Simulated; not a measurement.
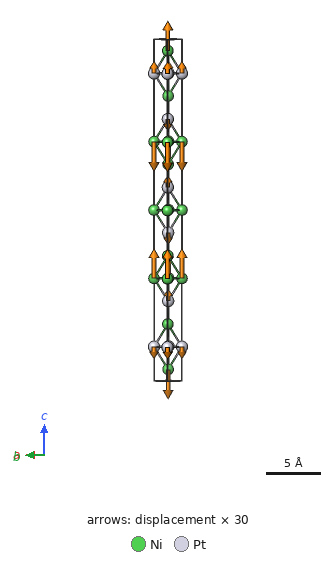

A relaxation of solid Ni3Pt2 (a generated structure, set up in R-3m) (coarse preliminary run). The starting structure is drawn; orange arrows show the displacements (the part carried along by the change of the cell is left out), magnified 30 times.

Style: ball-and-stick. Shown: the conventional cell (3 times the calculation's cell), from a free direction. Lengths and directions refer to the drawn axes.

All numbers below come from DFT PBE, scalar-relativistic, plane waves, PAW. (plane-wave cutoff 420 eV; k-point mesh 6 × 6 × 6; occupations gaussian; smearing width 0.1 eV; collinear spin; cell and atoms relaxed; force threshold 0.04 eV/Å; at most 70 steps)

Q: Atoms of which element are displaced furthest, and by how much?

A: Nickel: up to 0.094 Å, against 0.039 Å for platinum.

Q: What did the optimiser do to the structure, and how much energy did it gain?

A: After 3 accepted moves (4 points after the start) the energy has fallen by 0.327 eV per cell of the calculation. Largest force component: 1.1 eV/Å at the start, 0.0054 eV/Å at the end. Pressure: 15.21 GPa at the start and −0.08 GPa at the end. The SCF was repeated once at an unchanged geometry on a basis and grid sized afresh for the cell, which shifted the energy by 1.4 meV per cell of the calculation at most. The largest moves relative to the cell, 0.094 Å, are those of Ni atoms. Largest moves by element: Ni 0.094 Å, Pt 0.039 Å. Cell: a = b 2.603 → 2.684 Å (+3.1 %), c 31.878 → 31.561 Å (−1.0 %). Volume +5.3 %. Near-neighbour distances that change, for instance: Ni–Ni 2.603 → 2.464 Å, Ni–Ni 2.603 → 2.684 Å, Pt–Pt 2.603 → 2.684 Å, Ni–Pt 2.603 → 2.658 Å. The space group stays R-3m (No. 166).

Cost: the PBE cell relaxation behind this (5 atoms in its input) took 39 s on 4 threads of Intel Xeon at 2.7 GHz, with a peak memory of 0.57 GiB. The command was `dft run input.yaml --threads 4 --pin off --max-ram 8192MiB --backend cpu --events-out ev --progress --plain --runs-dir out`. The host was shared with other jobs. The program was a development build.
